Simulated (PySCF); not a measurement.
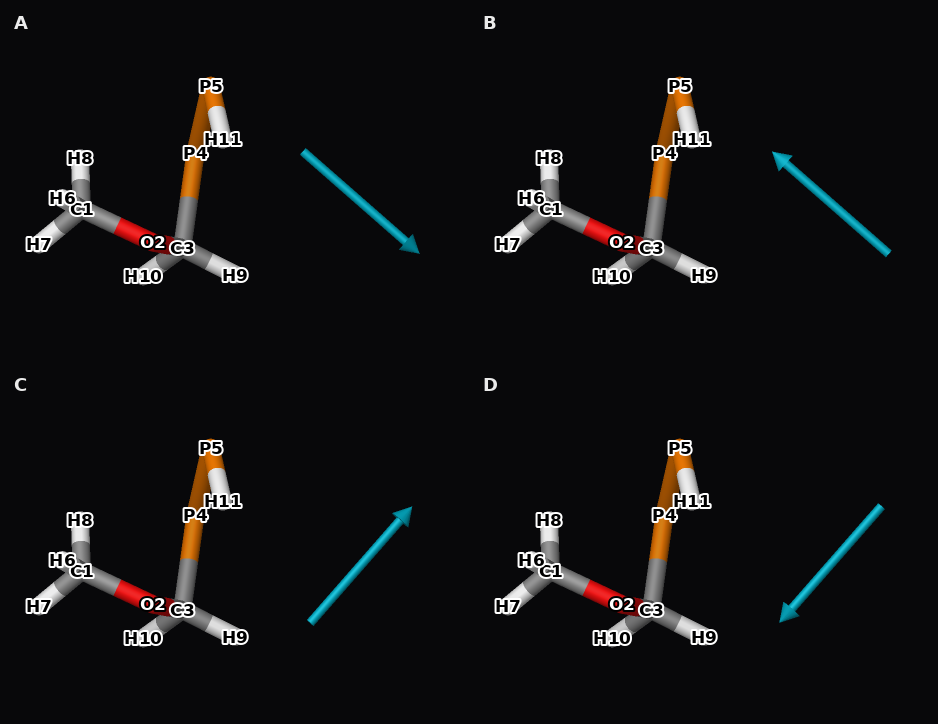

The same molecule four times, each with an arrow. Geometry: a distorted geometry made from a computed GFN2-xTB structure, not a minimum. Method: PBE0/def2-SVPD, gas phase (PySCF 2.14.0).

> Which arrow points along the dipole moment, from the negative to the positive end?

D. The dipole moment is 1.83 D; it points from the side of P5 to the side of H7 (the outermost atoms at the two ends).

Run time: the TDDFT PBE0/def2-SVPD run behind this (11 atoms in its input) took 13 s of wall time on one thread of Arm Neoverse V1, with a peak memory of 0.71 GiB. The host was shared with other jobs, which can slow a run.
